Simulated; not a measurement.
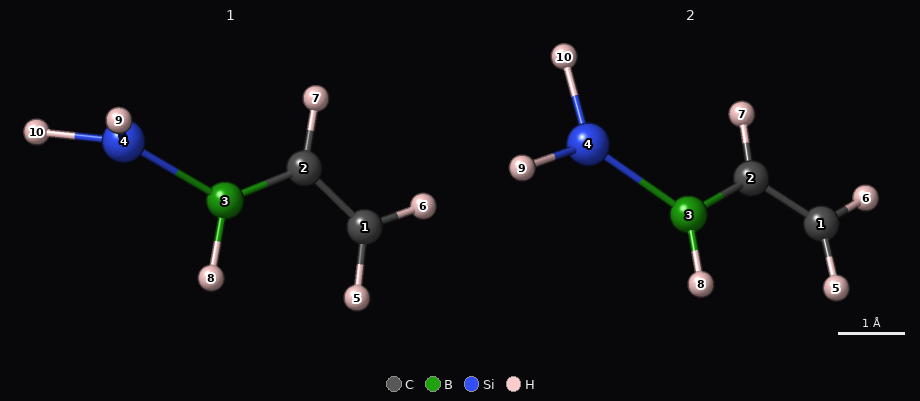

Two geometries of C₂H₆BSi (charge +1), drawn at one scale. One is the start of a relaxation, the other its converged end. Style: ball-and-stick. Shown at a tilt.

All numbers below come from RKS BLYP-D4/def2-SVP. Settings: no spin polarisation; force threshold 0.02 eV/Å; at most 50 steps.

Which of the two is the end point?

Answer. Structure 1 is the relaxed one. The run was meant to prepare an end point of a later path (hydrogen shift) calculation, from a guessed geometry; whether the relaxed structure still is that end point isn't judged here. After 19 accepted moves (20 points after the start) the energy has fallen by 0.281 eV. Largest force component: 1.2 eV/Å at the start, 0.011 eV/Å at the end. The line search rejected the trial step at point 14 of the run, counted from 0. H10 moves most after the best rigid fit: 1.56 Å. By element the largest moves are H 1.56 Å, B 0.32 Å, C 0.26 Å, Si 0.08 Å. Some distances before and after: B3–H8 1.173 → 1.228 Å, Si4–H10 1.470 → 1.497 Å, C1–H5 1.079 → 1.102 Å, C1–C2 1.350 → 1.373 Å. Among the angles between lasting bonds that change: Si4–B3–H8 120.3° → 103.3°, C2–B3–Si4 120.4° → 133.7°, H9–Si4–H10 105.8° → 112.0°. Among other motions, groups turn about B3–Si4 by about 90°.

Timing: the BLYP-D4/def2-SVP relaxation behind this (10 atoms in its input) took 26 s of wall time on 2 threads of Arm Neoverse V2, with a peak memory of 0.12 GiB. Command: `dft run input.yaml --threads 2 --pin off --max-ram 3072MiB --backend cpu --events-out ev --progress --plain --runs-dir out`. The host was shared, so the time is rough. The program was a development build.
